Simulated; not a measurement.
# Neighbours in PtTe, shell by shell

PtTe (space group F4̄3m, No. 216); a = 5.946 Å. Cell and atoms were relaxed with PBEsol.

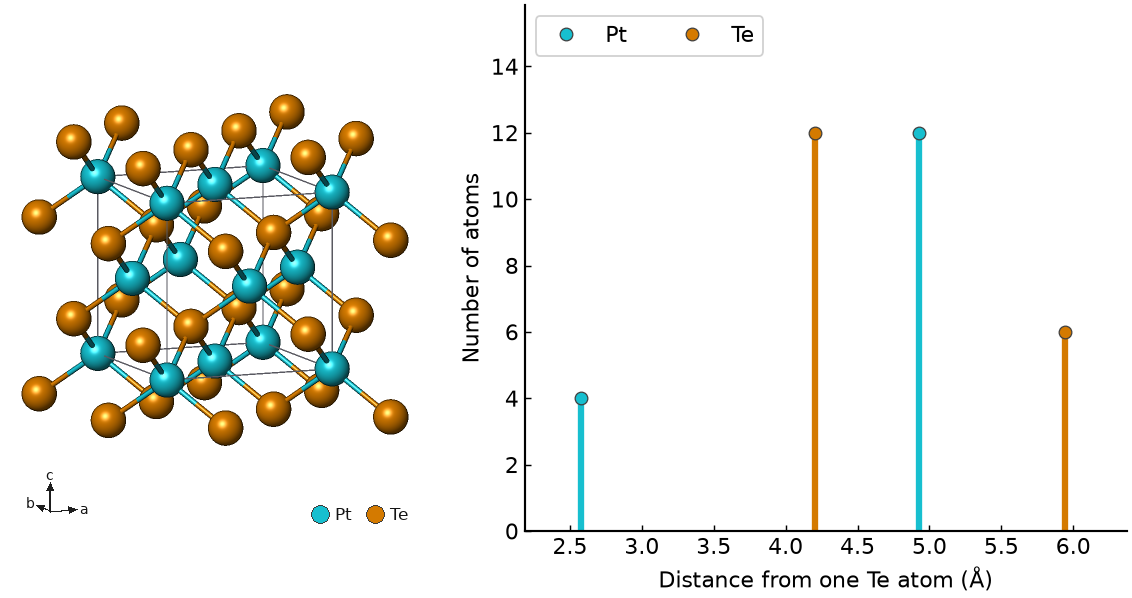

Counting outward from one Te, the atoms come in shells: 4 Pt at 2.57 Å, 12 Te at 4.20 Å, 12 Pt at 4.93 Å and 6 Te at 5.95 Å. A pair distribution function has its peaks at these distances, each broadened by the atoms' motion. The nearest other Te atoms lie 4.20 Å away, 1.63 times as far as the first shell.

| distance (Å) | element | atoms |
| --- | --- | --- |
| 2.575 | Pt | 4 |
| 4.204 | Te | 12 |
| 4.930 | Pt | 12 |
| 5.946 | Te | 6 |

The structure was constructed for the calculation and doesn't come from an experiment.

Cost of the run (cell relaxation, PBEsol, TePt, 2 atoms, k-mesh 12×12×12, cutoff 420 eV): 14 s of wall time on 2 threads of Arm Neoverse V2, shared host.
